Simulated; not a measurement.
```xyz
8

N    -0.5058    1.8869   -1.2795
Si   -0.6771    0.4193   -0.6675
Si    0.6001   -0.8568    0.8329
Cl   -2.3328   -0.6178   -1.2793
H     0.2864    2.4716   -1.0307
H     0.7119   -0.0928    2.1046
H     1.9556   -1.0343    0.2458
H    -0.0382   -2.1761    1.0737
```

Level of theory: RKS PBE0/6-31G* in the program.

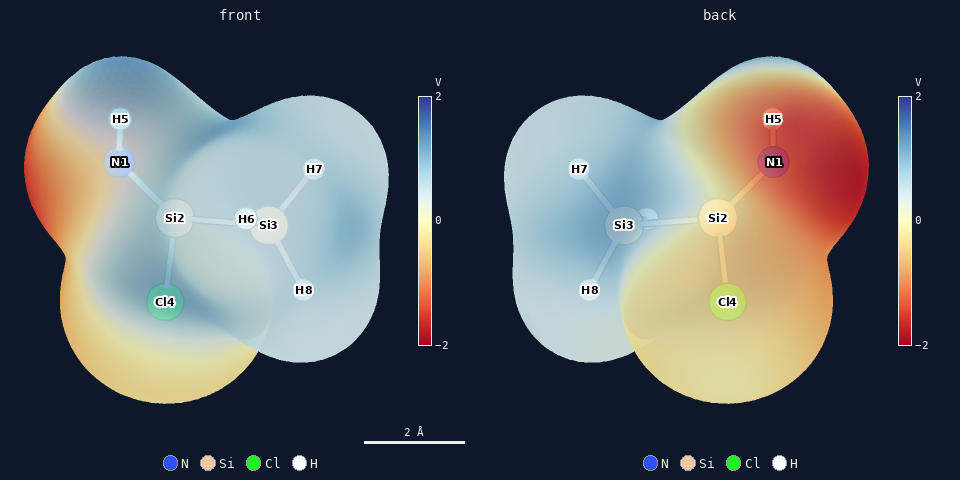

ClH4NSi2. The molecular electrostatic potential painted on the density surface at 0.001 e/bohr³, seen from the front and from behind; red is negative and blue positive.

Describe the electrostatic potential map.

Answer. The most negative region (about −1.9 V) lies over N1, the most positive (about +1.3 V) over H5. N1 is a likely acceptor of a hydrogen bond.

The PBE0/6-31G* relaxation behind this (8 atoms in its input) took 25 s on one thread (processor not recorded). The program was a development build.
